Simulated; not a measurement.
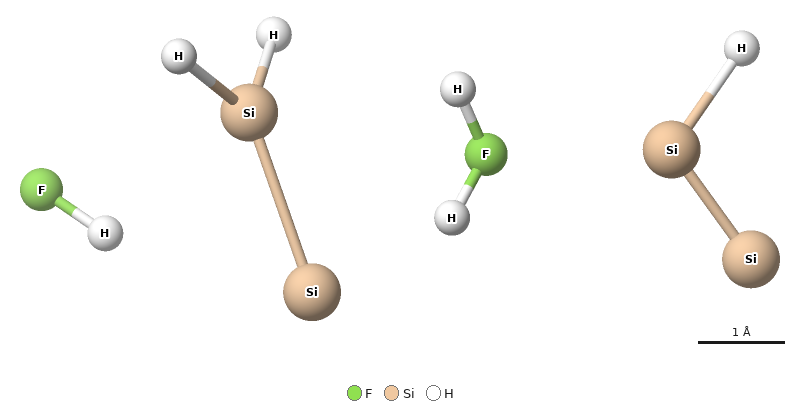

Two geometries of Si2H3F, drawn at one scale. One is the start of a relaxation, the other its converged end. Style: ball-and-stick. Shown face on.

All numbers below come from RKS PBE-D4/def2-SVP. Settings: force threshold 0.03 eV/Å; at most 250 steps.

> Which geometry has the lower energy?

The left one is the relaxed one. The largest move after the best rigid fit is that of an H atom, 1.92 Å. Largest moves by element: H 1.92 Å, F 1.01 Å, Si 0.84 Å. Among the contacts that change: F–H 0.910 → 3.258 Å, H–Si 2.593 → 1.504 Å, F–Si 2.184 → 2.891 Å, Si–Si 1.597 → 2.225 Å. New bonds form, among them: H–Si (2.59 → 1.50 Å). Bonds break, among them: F–H (0.91 → 3.26 Å). Bond angles that change, for instance: Si–Si–H 106.4° → 123.3°. After 22 accepted moves (23 points after the start) the energy has fallen by 276.8 kcal/mol. Largest force component: 25 eV/Å at the start, 0.025 eV/Å at the end. The line search rejected the trial step at point 12 of the run, counted from 0.

Time and hardware: the run behind this (6 atoms in its input) took 20 s of wall time on 2 threads of Intel Xeon Platinum 8259CL. Launch command: `dft run in.yaml --threads 2 --pin off --events-out ev --progress --plain --max-ram 4352MiB`. The host was shared, and the program was a development build.
